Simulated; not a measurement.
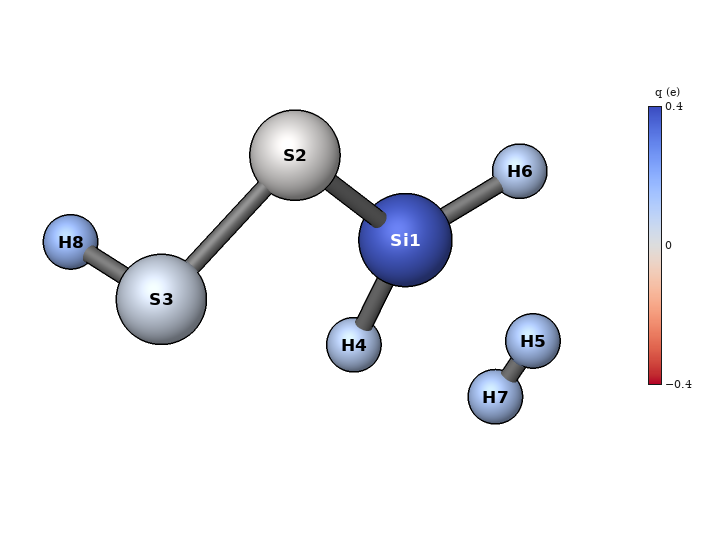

Atoms are coloured by their Mulliken charges. Charge +1, singlet. Computed geometry: PBE-D4/def2-SVP optimisation. No frequency run is at hand to confirm it as a minimum. Method: RKS PBE-D4/def2-SVP.

### Which atom carries the highest charge (most positive or least negative)?

Si1 (0.37 e).

### And the lowest?

S2 (0.00 e).

Give the Mulliken charges atom by atom.

```tsv
atom	value (e)
Si1	0.37
S2	0.00
S3	0.04
H4	0.10
H5	0.12
H6	0.09
H7	0.12
H8	0.16
```

Mulliken values depend strongly on the basis set and can even reverse the polarity of a bond.

Timing: the run behind this (8 atoms in its input) took 17 s of wall time on 2 threads of Arm Neoverse V2. The host was shared, and the program was a development build.
